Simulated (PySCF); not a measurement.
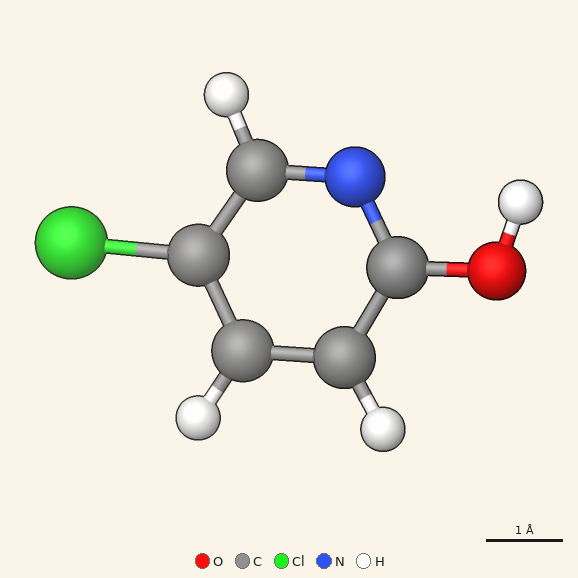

Ball-and-stick drawing of a structure.

The geometry was computed by an optimisation with GFN2-xTB. No frequency run is at hand to confirm it as a minimum.

**Which formula does it have?**

C₅H₄ClNO, 12 atoms: 5 carbon, 4 hydrogen, 1 chlorine, 1 nitrogen and 1 oxygen.

**Describe its rings.**

Independent rings (smallest set): 1 of 6 members, 1 of them aromatic.

**Count the bonded pairs by element.**

4 C–C, 3 C–H, 2 C–N, 1 C–O, 1 C–Cl, 1 O–H.

**What is its SMILES?**

Oc1ccc(Cl)cn1

**Which point group does it belong to?**

Cs.

More results for the same structure follow; atom numbers are the same in all pictures, views and colours differ.

Dipole moment

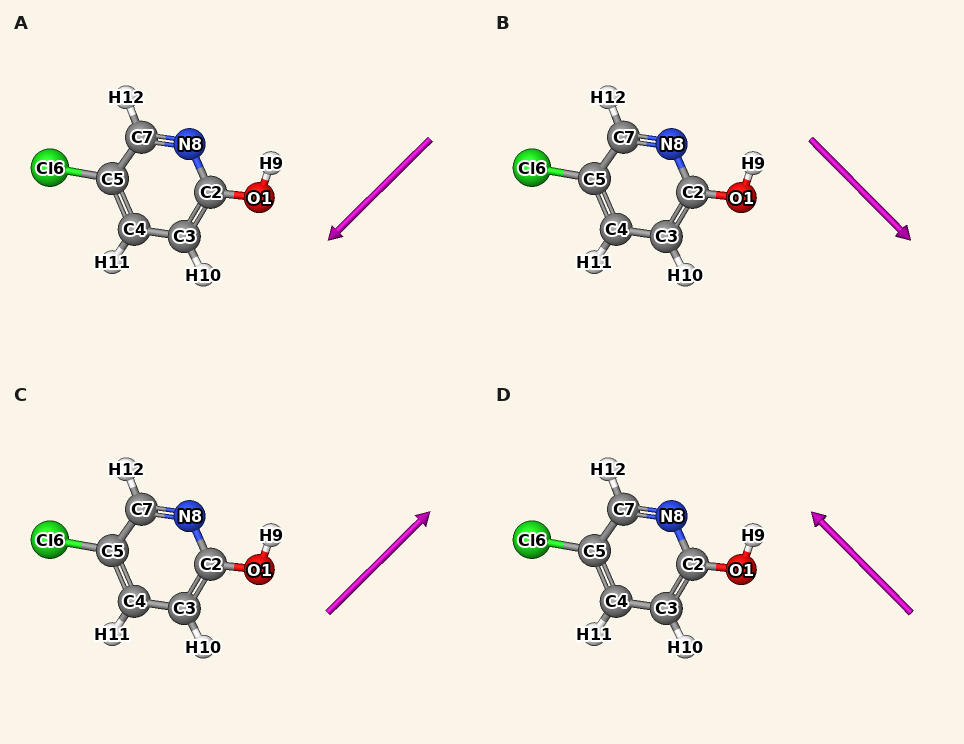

The same molecule four times, each with an arrow. No frequency run is at hand to confirm it as a minimum. Level of theory: PBE0/pcSseg-1, gas phase (PySCF 2.14.0).

**Which arrow points along the dipole moment, from the negative to the positive end?**

B. The dipole moment is 0.84 D; it points from the side of Cl6 to the side of H10 (the outermost atoms at the two ends).

Bond orders

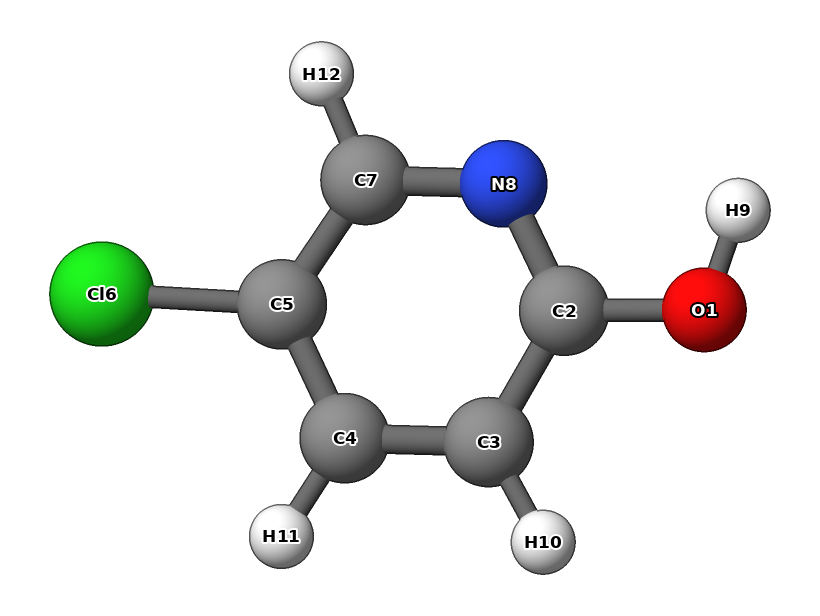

The thickness of each stick grows with its Mayer bond order. No frequency run is at hand to confirm it as a minimum. Level of theory: PBE0/pcSseg-1 (PySCF 2.14.0).

List the Mayer bond orders of O1–C2, O1–H9, C2–C3, C2–N8, C3–C4, C3–H10, C4–C5, C4–H11, C5–Cl6, C5–C7, C7–N8, C7–H12.

```tsv
bond	Mayer order	length (Å)
O1–C2	1.11	1.340
O1–H9	0.93	0.968
C2–C3	1.32	1.398
C2–N8	1.41	1.324
C3–C4	1.47	1.378
C3–H10	0.94	1.077
C4–C5	1.31	1.393
C4–H11	0.97	1.079
C5–Cl6	1.06	1.727
C5–C7	1.35	1.384
C7–N8	1.47	1.322
C7–H12	0.97	1.081
```

Ring current

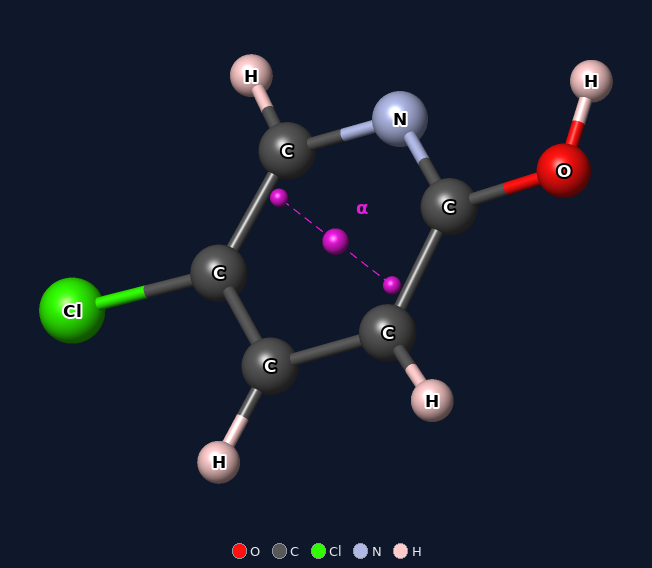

The small points mark where nucleus-independent chemical shifts (NICS) were computed: at the centre of each lettered ring and 1 Å above and below it. No frequency run is at hand to confirm it as a minimum. Method: GIAO PBE0/pcSseg-1 NMR shielding, non-relativistic, gas phase (PySCF 2.14.0).

Give NICS(0), NICS(1) and the out-of-plane component NICS(1)zz for each ring (means of the two sides).

```csv
ring,members,NICS(0),NICS(1),NICS(1)zz
α,C5N,−8.1,−10.0,−23.8
```

Values in ppm.

**What do the values say about the ring currents?**

Ring α: diatropic, as in an aromatic ring. NICS is one index among several.

The PBE0/pcSseg-1 NMR shielding run behind this (12 atoms in its input) took 28 s of wall time on one thread (processor not recorded).
